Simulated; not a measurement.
# Emission and its phonon sideband, S = 16.0

A model of a colour centre with displaced harmonic modes; the modes are chosen for illustration and stand for no material. The left panel shows one vibration and how strongly an electronic transition excites it, the right one the spectrum that follows at 200 K. The transition without any vibration lies at 2.739 eV (dashed).

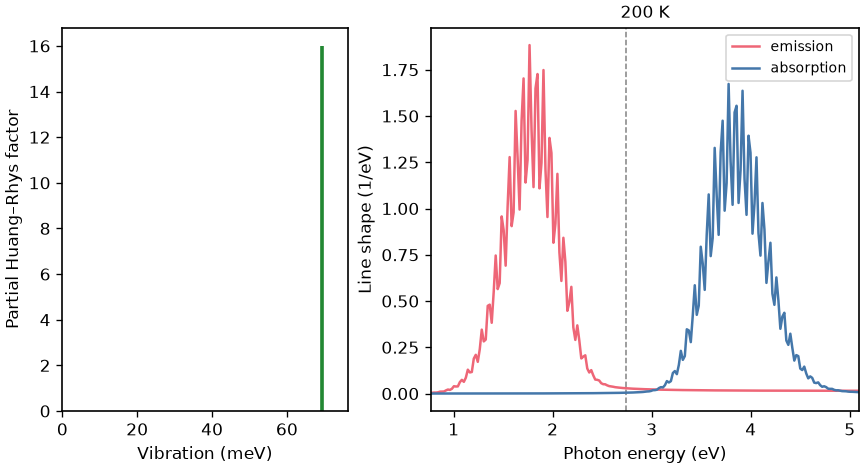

The Huang–Rhys factor is 16.00, the mean number of quanta that the transition leaves behind at low temperature, and the relaxation energy 1.11 eV. At absolute zero the zero-phonon line has a share exp(−16.00) = 1.1 × 10⁻⁷ of the line shape, before the factor of the photon energy that emission and absorption add, so the spectrum is all sideband. Emission peaks at 1.767 eV and absorption at 3.777 eV, on either side of the zero-phonon line.

Unless a measurement is named, the values are calculated.

Measured cost: 0.47 s on 1 thread of Arm Neoverse N1, shared host (sum-sidebands (post-processing)).
